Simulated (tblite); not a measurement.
Geometry relaxation of C5H9NOSi (part 1 of 4)

C5H9NOSi, computed with GFN2-xTB geometry optimisation, gas phase (tblite 0.8.0).

It belongs to a series of runs on one base structure; here: constitutional isomer.

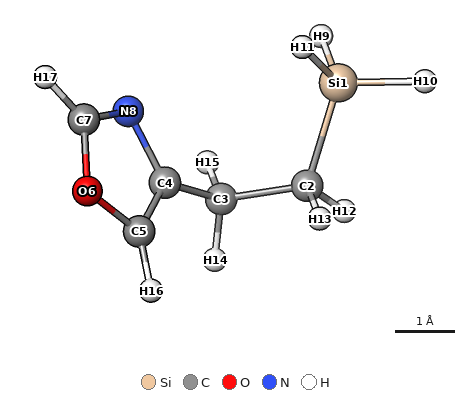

*The starting structure (ball-and-stick view, seen at a tilt; atoms are numbered from 1 in the order of the input).*

Bond lengths as drawn: C–C 1.37 to 1.55 Å, C–H 1.07 to 1.11 Å, C–N 1.31 to 1.38 Å, C–O 1.36 Å, C–Si 1.86 Å and H–Si 1.48 to 1.50 Å.

## The input
```
{"job": {"kind": "relax", "xc": "GFN2-xTB", "basis": "xTB"}, "charge": 0, "multiplicity": 1}
Si    -2.200700     0.916600     0.030900
C     -1.430800    -0.772300     0.095100
C     -0.092600    -0.895700     0.867900
C      1.048200    -0.265200     0.145600
C      1.865200    -0.805100    -0.810700
O      2.775000     0.143400    -1.170100
C      2.464300     1.209400    -0.381300
N      1.451100     1.020500     0.434300
H     -2.365400     1.468600     1.402100
H     -3.565900     0.797100    -0.566700
H     -1.426000     1.846700    -0.819200
H     -2.153600    -1.444300     0.594300
H     -1.308800    -1.150900    -0.908400
H      0.125100    -1.957300     1.012800
H     -0.194900    -0.445000     1.868500
H      1.929200    -1.749800    -1.319500
H      3.073700     2.095400    -0.485600
```

The first line tells a small driver script what to run in tblite; the rest is the geometry in Å.

Run on 1 CPU thread, shared host.

Run as:
```bash
OMP_NUM_THREADS=1 python <driver script> task.json out
```

## The program's output
```
step      E/eV     max force
  0    -653.14877    2.104
  1    -653.24098    0.919
  2    -653.25556    0.374
  3    -653.26016    0.161
  4    -653.26344    0.093
  5    -653.26443    0.093
  6    -653.26616    0.109
  7    -653.26746    0.093
  8    -653.26876    0.075
  9    -653.26968    0.070
 10    -653.27046    0.059
 11    -653.27117    0.060
 12    -653.27186    0.060
 13    -653.27250    0.058
 14    -653.27319    0.067
 15    -653.27402    0.074
 16    -653.27496    0.080
 17    -653.27584    0.092
 18    -653.27658    0.074
 19    -653.27730    0.060
 20    -653.27812    0.078
 21    -653.27903    0.098
 22    -653.27995    0.110
 23    -653.28087    0.090
 24    -653.28181    0.090
 25    -653.28268    0.084
 26    -653.28336    0.057
 27    -653.28388    0.073
 28    -653.28435    0.068
 29    -653.28480    0.051
 30    -653.28516    0.039
 31    -653.28548    0.039
 32    -653.28582    0.050
 33    -653.28623    0.061
 34    -653.28661    0.045
 35    -653.28690    0.046
 36    -653.28716    0.043
 37    -653.28752    0.069
 38    -653.28801    0.078
 39    -653.28854    0.061
 40    -653.28897    0.051
 41    -653.28930    0.048
 42    -653.28965    0.058
 43    -653.29004    0.056
 44    -653.29040    0.040
 45    -653.29069    0.038
 46    -653.29093    0.042
 47    -653.29116    0.046
 48    -653.29134    0.035
 49    -653.29148    0.027
 50    -653.29158    0.028
 51    -653.29168    0.025
 52    -653.29177    0.024
 53    -653.29184    0.028
 54    -653.29191    0.033
 55    -653.29201    0.034
 56    -653.29215    0.033
 57    -653.29231    0.030
 58    -653.29245    0.025
 59    -653.29257    0.028
 60    -653.29270    0.032
 61    -653.29287    0.035
 62    -653.29302    0.031
 63    -653.29312    0.019
 64    -653.29317    0.020
 65    -653.29320    0.016
 66    -653.29323    0.013
 67    -653.29327    0.015
 68    -653.29331    0.013
 69    -653.29334    0.014
 70    -653.29337    0.013
 71    -653.29340    0.012
 72    -653.29342    0.012
 73    -653.29345    0.018
 74    -653.29349    0.022
 75    -653.29355    0.022
 76    -653.29361    0.022
 77    -653.29370    0.024
 78    -653.29380    0.028
 79    -653.29392    0.030
 80    -653.29406    0.029
 81    -653.29420    0.029
 82    -653.29435    0.031
 83    -653.29451    0.039
 84    -653.29468    0.040
 85    -653.29483    0.032
 86    -653.29497    0.029
 87    -653.29511    0.028
 88    -653.29532    0.043
 89    -653.29566    0.054
 90    -653.29611    0.049
 91    -653.29652    0.038
 92    -653.29645    0.084
 93    -653.29688    0.026
 94    -653.29699    0.022
 95    -653.29726    0.027
 96    -653.29736    0.016
 97    -653.29744    0.014
 98    -653.29746    0.013
 99    -653.29749    0.016
100    -653.29751    0.012
101    -653.29754    0.013
102    -653.29755    0.009
```

## Trajectory as extended XYZ (Å, eV, eV/Å), 47 of the 103 frames kept, from step=0 to step=102
```
17
Properties=species:S:1:pos:R:3:forces:R:3 step=0 energy=-653.14877
Si   -2.2007    0.9166    0.0309   -0.6360   1.3810   0.0120
C    -1.4308   -0.7723    0.0951    0.2370  -0.9070   0.7740
C    -0.0926   -0.8957    0.8679   -0.3570  -0.0140   0.0350
C     1.0482   -0.2652    0.1456   -0.1440  -0.1390   0.3830
C     1.8652   -0.8051   -0.8107    0.1030   0.5230  -0.0530
O     2.7750    0.1434   -1.1701   -0.6960   0.6340   0.9660
C     2.4643    1.2094   -0.3813   -0.3510  -0.4020   0.1790
N     1.4511    1.0205    0.4343    1.2780  -0.4640  -1.6060
H    -2.3654    1.4686    1.4021    0.1010  -0.1690  -0.3650
H    -3.5659    0.7971   -0.5667    0.4090  -0.0300   0.1530
H    -1.4260    1.8467   -0.8192   -0.1040  -0.2030   0.2000
H    -2.1536   -1.4443    0.5943    0.2750   0.1320  -0.1820
H    -1.3088   -1.1509   -0.9084    0.1620  -0.2270  -0.3090
H     0.1251   -1.9573    1.0128    0.0530  -0.0290  -0.0570
H    -0.1949   -0.4450    1.8685    0.0450   0.0010  -0.4120
H     1.9292   -1.7498   -1.3195   -0.1300   0.1270   0.1690
H     3.0737    2.0954   -0.4856   -0.2460  -0.2140   0.1120
17
Properties=species:S:1:pos:R:3:forces:R:3 step=2 energy=-653.25556
Si   -2.2146    0.9465    0.0315   -0.0100   0.0660   0.0150
C    -1.4269   -0.7875    0.1087   -0.0880   0.2050  -0.1280
C    -0.0998   -0.8977    0.8693    0.0190  -0.1080  -0.0330
C     1.0467   -0.2715    0.1519   -0.0460  -0.0190   0.0910
C     1.8633   -0.7946   -0.8099   -0.0610   0.0060  -0.0440
O     2.7629    0.1559   -1.1521    0.1440  -0.1000  -0.1510
C     2.4694    1.2064   -0.3858   -0.2650  -0.2320   0.1250
N     1.4669    1.0098    0.4083    0.0500   0.0480  -0.1410
H    -2.3628    1.4649    1.3933    0.0390   0.0090  -0.0430
H    -3.5554    0.7964   -0.5628    0.1170  -0.0110   0.0350
H    -1.4281    1.8422   -0.8143    0.0250   0.0020   0.0410
H    -2.1485   -1.4441    0.5915   -0.0120  -0.1480   0.0460
H    -1.3042   -1.1565   -0.9134    0.0980  -0.0760   0.0970
H     0.1271   -1.9579    1.0114    0.0600  -0.0450  -0.0070
H    -0.1940   -0.4441    1.8583   -0.0050   0.0850  -0.1030
H     1.9257   -1.7440   -1.3139   -0.0640   0.1940   0.1400
H     3.0652    2.0878   -0.4818    0.0000   0.1250   0.0600
17
Properties=species:S:1:pos:R:3:forces:R:3 step=4 energy=-653.26344
Si   -2.2159    0.9525    0.0321    0.0730  -0.0380  -0.0010
C    -1.4308   -0.7818    0.1062   -0.0160  -0.0490   0.0240
C    -0.1007   -0.9016    0.8677   -0.0280   0.0100  -0.0400
C     1.0458   -0.2740    0.1544   -0.0310   0.0400  -0.0170
C     1.8598   -0.7911   -0.8103    0.0050  -0.0040  -0.0280
O     2.7664    0.1521   -1.1559   -0.0270  -0.0160   0.0170
C     2.4667    1.2011   -0.3859    0.0300   0.0280  -0.0390
N     1.4652    1.0098    0.4036   -0.0560   0.0160   0.0140
H    -2.3606    1.4653    1.3910    0.0270   0.0460   0.0420
H    -3.5492    0.7957   -0.5610    0.0090  -0.0080  -0.0090
H    -1.4268    1.8423   -0.8119    0.0540   0.0460   0.0070
H    -2.1474   -1.4498    0.5924    0.0410  -0.0110  -0.0260
H    -1.2990   -1.1608   -0.9099    0.0500  -0.0350   0.0360
H     0.1300   -1.9607    1.0109    0.0100  -0.0340  -0.0090
H    -0.1943   -0.4400    1.8521   -0.0100   0.0510  -0.0510
H     1.9221   -1.7364   -1.3076   -0.0580  -0.0290   0.0260
H     3.0616    2.0894   -0.4779   -0.0740  -0.0140   0.0550
17
Properties=species:S:1:pos:R:3:forces:R:3 step=7 energy=-653.26746
Si   -2.2077    0.9529    0.0330    0.0170   0.0050   0.0130
C    -1.4327   -0.7848    0.1064    0.0690  -0.0550  -0.0110
C    -0.1032   -0.9037    0.8633    0.0380   0.0110   0.0440
C     1.0408   -0.2713    0.1519   -0.0140  -0.0020  -0.0760
C     1.8559   -0.7891   -0.8120   -0.0370  -0.0170   0.0350
O     2.7657    0.1495   -1.1560   -0.0290   0.0470   0.0280
C     2.4640    1.1994   -0.3882   -0.0580   0.0200   0.0330
N     1.4592    1.0120    0.3996   -0.0150  -0.0080  -0.0150
H    -2.3547    1.4715    1.3938    0.0390   0.0090  -0.0220
H    -3.5427    0.7943   -0.5608    0.0370   0.0050   0.0020
H    -1.4183    1.8482   -0.8088    0.0350   0.0060   0.0290
H    -2.1431   -1.4566    0.5906   -0.0370  -0.0240   0.0090
H    -1.2891   -1.1687   -0.9041   -0.0080  -0.0220  -0.0590
H     0.1327   -1.9644    1.0090   -0.0170   0.0680  -0.0010
H    -0.1960   -0.4309    1.8414   -0.0070   0.0000   0.0180
H     1.9116   -1.7370   -1.3007   -0.0290  -0.0840  -0.0270
H     3.0508    2.0908   -0.4683    0.0160   0.0410  -0.0010
17
Properties=species:S:1:pos:R:3:forces:R:3 step=9 energy=-653.26968
Si   -2.2001    0.9518    0.0342    0.0010   0.0060  -0.0030
C    -1.4298   -0.7910    0.1060   -0.0160   0.0110  -0.0390
C    -0.1023   -0.9034    0.8626   -0.0070   0.0120   0.0260
C     1.0352   -0.2691    0.1462    0.0070  -0.0260  -0.0030
C     1.8524   -0.7907   -0.8127   -0.0100   0.0050  -0.0010
O     2.7627    0.1505   -1.1542   -0.0110   0.0060  -0.0090
C     2.4592    1.2011   -0.3879   -0.0480   0.0030   0.0240
N     1.4531    1.0134    0.3973   -0.0440  -0.0150  -0.0170
H    -2.3481    1.4764    1.3947    0.0450  -0.0180  -0.0510
H    -3.5364    0.7939   -0.5608    0.0630   0.0120   0.0130
H    -1.4100    1.8528   -0.8048    0.0150  -0.0310   0.0470
H    -2.1425   -1.4620    0.5896   -0.0180  -0.0090   0.0000
H    -1.2835   -1.1752   -0.9043   -0.0230  -0.0150  -0.0510
H     0.1333   -1.9626    1.0080    0.0170   0.0310   0.0330
H    -0.1975   -0.4248    1.8365    0.0050  -0.0100   0.0570
H     1.9028   -1.7432   -1.2981   -0.0030   0.0110  -0.0060
H     3.0446    2.0941   -0.4622    0.0250   0.0250  -0.0200
17
Properties=species:S:1:pos:R:3:forces:R:3 step=11 energy=-653.27117
Si   -2.1948    0.9510    0.0347    0.0270  -0.0290  -0.0170
C    -1.4289   -0.7949    0.1033   -0.0460   0.0130  -0.0160
C    -0.1025   -0.9021    0.8639   -0.0560  -0.0030  -0.0060
C     1.0314   -0.2695    0.1429    0.0080  -0.0050   0.0420
C     1.8500   -0.7918   -0.8137    0.0030   0.0300  -0.0080
O     2.7596    0.1522   -1.1532   -0.0060  -0.0030  -0.0140
C     2.4538    1.2035   -0.3867   -0.0030   0.0000  -0.0250
N     1.4460    1.0134    0.3951   -0.0300   0.0080  -0.0030
H    -2.3406    1.4783    1.3920    0.0380  -0.0140  -0.0090
H    -3.5284    0.7945   -0.5602    0.0180   0.0120  -0.0070
H    -1.4035    1.8535   -0.7990    0.0310  -0.0210   0.0240
H    -2.1432   -1.4655    0.5886    0.0130   0.0180  -0.0280
H    -1.2819   -1.1801   -0.9082   -0.0220   0.0030   0.0070
H     0.1348   -1.9591    1.0100    0.0260  -0.0190   0.0510
H    -0.1982   -0.4220    1.8376    0.0010  -0.0120   0.0260
H     1.8972   -1.7465   -1.2971    0.0180   0.0550  -0.0010
H     3.0421    2.0971   -0.4599   -0.0210  -0.0330  -0.0150
17
Properties=species:S:1:pos:R:3:forces:R:3 step=13 energy=-653.27250
Si   -2.1883    0.9490    0.0340    0.0220  -0.0160  -0.0100
C    -1.4304   -0.7977    0.0998    0.0110  -0.0190   0.0240
C    -0.1060   -0.9015    0.8651   -0.0070  -0.0260  -0.0020
C     1.0281   -0.2704    0.1427   -0.0080   0.0240   0.0230
C     1.8475   -0.7906   -0.8146   -0.0130   0.0200   0.0200
O     2.7562    0.1539   -1.1532   -0.0150   0.0060  -0.0030
C     2.4478    1.2052   -0.3870    0.0010  -0.0010  -0.0370
N     1.4381    1.0141    0.3923    0.0150   0.0240   0.0120
H    -2.3306    1.4788    1.3886    0.0290  -0.0110   0.0310
H    -3.5195    0.7961   -0.5601   -0.0320   0.0130  -0.0300
H    -1.3948    1.8526   -0.7919    0.0560   0.0020  -0.0140
H    -2.1435   -1.4679    0.5858   -0.0100   0.0100  -0.0270
H    -1.2820   -1.1845   -0.9114   -0.0140   0.0130   0.0280
H     0.1378   -1.9569    1.0156   -0.0040  -0.0240   0.0410
H    -0.1990   -0.4204    1.8401   -0.0220  -0.0170  -0.0270
H     1.8933   -1.7455   -1.2964    0.0300   0.0380  -0.0150
H     3.0382    2.0978   -0.4590   -0.0380  -0.0340  -0.0140
17
Properties=species:S:1:pos:R:3:forces:R:3 step=16 energy=-653.27496
Si   -2.1739    0.9445    0.0313   -0.0280   0.0600   0.0050
C    -1.4310   -0.8054    0.0969    0.0340  -0.0090   0.0270
C    -0.1111   -0.9050    0.8677    0.0660  -0.0230   0.0250
C     1.0205   -0.2684    0.1454   -0.0040   0.0020  -0.0190
C     1.8401   -0.7861   -0.8130   -0.0150  -0.0270   0.0170
O     2.7470    0.1574   -1.1544   -0.0300   0.0090  -0.0080
C     2.4348    1.2081   -0.3920   -0.0240   0.0150   0.0220
N     1.4257    1.0188    0.3890    0.0290  -0.0080   0.0210
H    -2.3067    1.4772    1.3869    0.0120  -0.0280   0.0190
H    -3.5069    0.8016   -0.5650   -0.0010   0.0240  -0.0200
H    -1.3686    1.8507   -0.7812    0.0440  -0.0150  -0.0320
H    -2.1475   -1.4724    0.5772   -0.0520  -0.0310   0.0230
H    -1.2838   -1.1913   -0.9136    0.0230  -0.0030  -0.0010
H     0.1423   -1.9568    1.0322   -0.0290  -0.0180  -0.0110
H    -0.2051   -0.4198    1.8404   -0.0510   0.0040  -0.0190
H     1.8911   -1.7379   -1.2975    0.0130  -0.0240  -0.0190
H     3.0260    2.0967   -0.4603    0.0130   0.0720  -0.0320
17
Properties=species:S:1:pos:R:3:forces:R:3 step=18 energy=-653.27658
Si   -2.1655    0.9448    0.0295   -0.0020   0.0260   0.0010
C    -1.4296   -0.8115    0.0976   -0.0360   0.0210  -0.0050
C    -0.1109   -0.9090    0.8710   -0.0190   0.0020   0.0110
C     1.0154   -0.2665    0.1468    0.0220  -0.0370   0.0100
C     1.8346   -0.7848   -0.8109    0.0150  -0.0120  -0.0250
O     2.7383    0.1606   -1.1558   -0.0120   0.0210  -0.0190
C     2.4256    1.2118   -0.3949    0.0020   0.0230   0.0280
N     1.4195    1.0216    0.3893    0.0010  -0.0300   0.0170
H    -2.2897    1.4738    1.3881   -0.0030  -0.0280   0.0040
H    -3.4996    0.8075   -0.5704    0.0360   0.0350  -0.0030
H    -1.3473    1.8480   -0.7769    0.0100  -0.0390  -0.0200
H    -2.1535   -1.4765    0.5726   -0.0010  -0.0060   0.0270
H    -1.2837   -1.1953   -0.9143    0.0400  -0.0070   0.0120
H     0.1431   -1.9589    1.0431   -0.0100  -0.0210  -0.0330
H    -0.2131   -0.4196    1.8394   -0.0310   0.0170   0.0230
H     1.8914   -1.7341   -1.3001   -0.0100  -0.0320   0.0020
H     3.0180    2.1001   -0.4641   -0.0010   0.0670  -0.0320
17
Properties=species:S:1:pos:R:3:forces:R:3 step=20 energy=-653.27812
Si   -2.1587    0.9472    0.0281    0.0420  -0.0420  -0.0010
C    -1.4307   -0.8153    0.0983   -0.0410   0.0160  -0.0150
C    -0.1118   -0.9125    0.8749   -0.0740   0.0210  -0.0120
C     1.0129   -0.2679    0.1488    0.0290  -0.0360   0.0360
C     1.8311   -0.7846   -0.8108    0.0250   0.0240  -0.0340
O     2.7299    0.1654   -1.1583    0.0110   0.0280  -0.0180
C     2.4183    1.2169   -0.3954    0.0170   0.0020  -0.0050
N     1.4150    1.0216    0.3914   -0.0060  -0.0260   0.0180
H    -2.2759    1.4684    1.3899   -0.0150  -0.0130   0.0050
H    -3.4911    0.8156   -0.5754    0.0310   0.0430  -0.0010
H    -1.3283    1.8425   -0.7755   -0.0060  -0.0390  -0.0140
H    -2.1590   -1.4802    0.5709    0.0470   0.0330   0.0060
H    -1.2804   -1.1990   -0.9136    0.0240  -0.0030   0.0290
H     0.1424   -1.9624    1.0495   -0.0120   0.0060  -0.0320
H    -0.2227   -0.4184    1.8400    0.0060  -0.0010   0.0280
H     1.8912   -1.7334   -1.3023   -0.0180  -0.0020   0.0210
H     3.0106    2.1080   -0.4702   -0.0620  -0.0110  -0.0130
17
Properties=species:S:1:pos:R:3:forces:R:3 step=22 energy=-653.27995
Si   -2.1471    0.9480    0.0265    0.0390  -0.0500   0.0050
C    -1.4339   -0.8191    0.0979    0.0380  -0.0090  -0.0030
C    -0.1172   -0.9155    0.8791    0.0000   0.0240  -0.0150
C     1.0116   -0.2722    0.1535    0.0120   0.0070   0.0160
C     1.8277   -0.7825   -0.8126   -0.0020   0.0260   0.0030
O     2.7200    0.1733   -1.1630    0.0060   0.0020  -0.0040
C     2.4087    1.2228   -0.3959   -0.0130  -0.0310  -0.0220
N     1.4091    1.0196    0.3947    0.0140  -0.0070   0.0230
H    -2.2589    1.4607    1.3920   -0.0220   0.0010   0.0000
H    -3.4771    0.8294   -0.5818    0.0090   0.0460  -0.0050
H    -1.3041    1.8327   -0.7744   -0.0050  -0.0230  -0.0160
H    -2.1629   -1.4834    0.5694    0.0370   0.0380  -0.0020
H    -1.2741   -1.2047   -0.9112   -0.0080  -0.0070   0.0050
H     0.1404   -1.9655    1.0551   -0.0390   0.0410  -0.0200
H    -0.2344   -0.4170    1.8424    0.0390  -0.0330   0.0020
H     1.8891   -1.7325   -1.3031   -0.0090   0.0280   0.0220
H     2.9963    2.1179   -0.4785   -0.0960  -0.0520   0.0120
17
Properties=species:S:1:pos:R:3:forces:R:3 step=24 energy=-653.28181
Si   -2.1322    0.9454    0.0253   -0.0130   0.0170   0.0040
C    -1.4345   -0.8235    0.0967    0.0780  -0.0090   0.0000
C    -0.1223   -0.9170    0.8824    0.0900   0.0000   0.0040
C     1.0107   -0.2759    0.1592   -0.0120   0.0350  -0.0140
C     1.8236   -0.7787   -0.8142   -0.0320  -0.0140   0.0380
O     2.7098    0.1812   -1.1682   -0.0260  -0.0320   0.0060
C     2.3967    1.2263   -0.3975   -0.0380  -0.0270  -0.0020
N     1.4035    1.0172    0.3995    0.0200   0.0100   0.0180
H    -2.2424    1.4529    1.3936   -0.0220   0.0040  -0.0170
H    -3.4611    0.8471   -0.5886    0.0050   0.0380  -0.0020
H    -1.2789    1.8208   -0.7739    0.0030  -0.0090  -0.0160
H    -2.1644   -1.4843    0.5679    0.0010   0.0090   0.0110
H    -1.2682   -1.2116   -0.9088   -0.0210  -0.0200  -0.0360
H     0.1357   -1.9659    1.0598   -0.0350   0.0120  -0.0040
H    -0.2432   -0.4177    1.8452    0.0510  -0.0350  -0.0080
H     1.8858   -1.7295   -1.3022    0.0010   0.0170   0.0020
H     2.9744    2.1250   -0.4859   -0.0500   0.0050   0.0170
17
Properties=species:S:1:pos:R:3:forces:R:3 step=27 energy=-653.28388
Si   -2.1166    0.9440    0.0235   -0.0060   0.0250  -0.0180
C    -1.4286   -0.8285    0.0951   -0.0150   0.0180  -0.0120
C    -0.1206   -0.9192    0.8866   -0.0120  -0.0380   0.0120
C     1.0088   -0.2769    0.1656   -0.0040  -0.0110   0.0180
C     1.8164   -0.7765   -0.8125   -0.0070  -0.0180   0.0070
O     2.6951    0.1869   -1.1733   -0.0210  -0.0010   0.0040
C     2.3813    1.2290   -0.4000    0.0030   0.0230   0.0050
N     1.3986    1.0157    0.4073   -0.0200   0.0090  -0.0090
H    -2.2274    1.4449    1.3938   -0.0180   0.0150  -0.0150
H    -3.4434    0.8716   -0.5967   -0.0070   0.0170  -0.0030
H    -1.2507    1.8063   -0.7758    0.0070   0.0090  -0.0090
H    -2.1644   -1.4831    0.5673    0.0230   0.0070   0.0050
H    -1.2640   -1.2212   -0.9097   -0.0070  -0.0070  -0.0060
H     0.1278   -1.9676    1.0645    0.0370  -0.0620   0.0090
H    -0.2465   -0.4222    1.8486    0.0460  -0.0060   0.0180
H     1.8823   -1.7253   -1.3015   -0.0120  -0.0230  -0.0100
H     2.9447    2.1343   -0.4928    0.0130   0.0430   0.0020
17
Properties=species:S:1:pos:R:3:forces:R:3 step=29 energy=-653.28480
Si   -2.1112    0.9460    0.0213    0.0230  -0.0140  -0.0180
C    -1.4259   -0.8292    0.0938   -0.0270   0.0020   0.0100
C    -0.1192   -0.9234    0.8896   -0.0440  -0.0260   0.0010
C     1.0078   -0.2780    0.1696    0.0120  -0.0320   0.0190
C     1.8125   -0.7773   -0.8106    0.0210   0.0140  -0.0160
O     2.6870    0.1890   -1.1750    0.0100   0.0300   0.0000
C     2.3747    1.2317   -0.4007    0.0020   0.0190  -0.0070
N     1.3955    1.0157    0.4103   -0.0300  -0.0080  -0.0110
H    -2.2234    1.4428    1.3924   -0.0140   0.0250  -0.0080
H    -3.4368    0.8840   -0.6005   -0.0170   0.0070  -0.0100
H    -1.2387    1.8008   -0.7780    0.0080   0.0220  -0.0080
H    -2.1627   -1.4818    0.5678    0.0140   0.0120  -0.0030
H    -1.2631   -1.2258   -0.9109    0.0020   0.0140   0.0310
H     0.1269   -1.9732    1.0669    0.0390  -0.0290  -0.0010
H    -0.2433   -0.4255    1.8515    0.0210  -0.0190   0.0160
H     1.8802   -1.7253   -1.3020   -0.0190  -0.0070   0.0070
H     2.9327    2.1417   -0.4955   -0.0010  -0.0120  -0.0020
```

Time and hardware: the GFN2-xTB geometry optimisation behind this (17 atoms in its input) took 1.1 s on one thread of Arm Neoverse N1, with a peak memory of 0.18 GiB. The machine was shared, so the time is rough.
